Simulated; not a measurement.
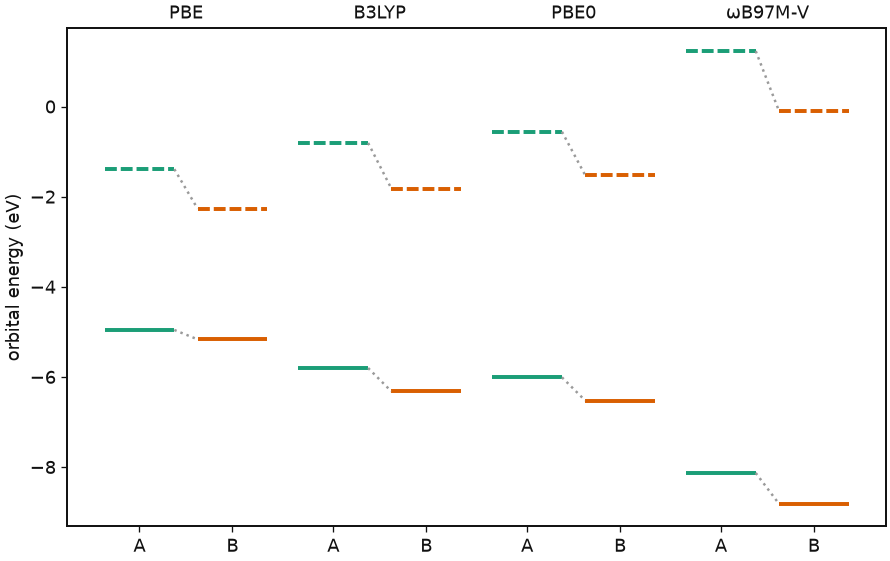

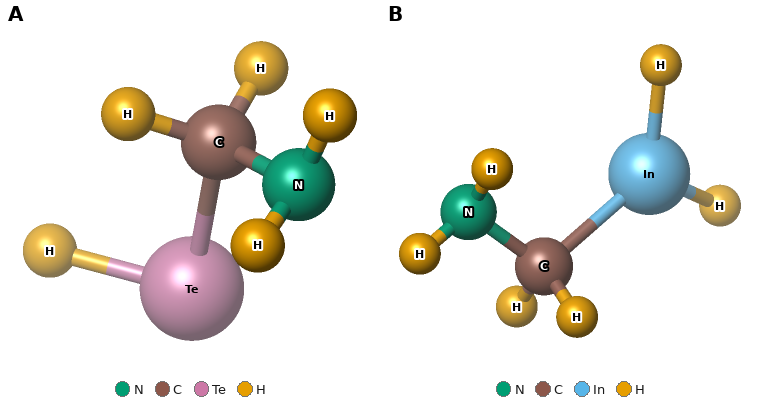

One change: A, CH₅NTe (SMILES NC[TeH]), becomes B, CH₆InN (SMILES N[CH2][InH2]). TeH on C is replaced by InH₂. HOMO (solid) and LUMO (dashed) computed in def2-TZVPP at PBE0-D4/def2-TZVP geometries, both minima by their frequencies, gas phase. Empty levels above zero depend strongly on the basis.

What does the change do to HOMO and LUMO?

Answer. PBE: the HOMO falls by 0.21 eV, the LUMO falls by 0.88 eV, and the separation goes from 3.57 to 2.90 eV. B3LYP: the HOMO falls by 0.52 eV, the LUMO falls by 1.01 eV, and the separation goes from 5.00 to 4.50 eV. PBE0: the HOMO falls by 0.52 eV, the LUMO falls by 0.96 eV, and the separation goes from 5.45 to 5.00 eV. ωB97M-V: the HOMO falls by 0.69 eV, the LUMO falls by 1.33 eV, and the separation goes from 9.36 to 8.72 eV.

Do the functionals agree on the effect?

Answer. They agree on the direction for both levels; the HOMO shift lies between −0.69 and −0.21 eV and the LUMO shift between −1.33 and −0.88 eV, while the separations themselves differ by up to 5.8 eV between functionals.

Caveats: core potentials past krypton; spin-orbit coupling is left out, and with In and Te it can shift these values.
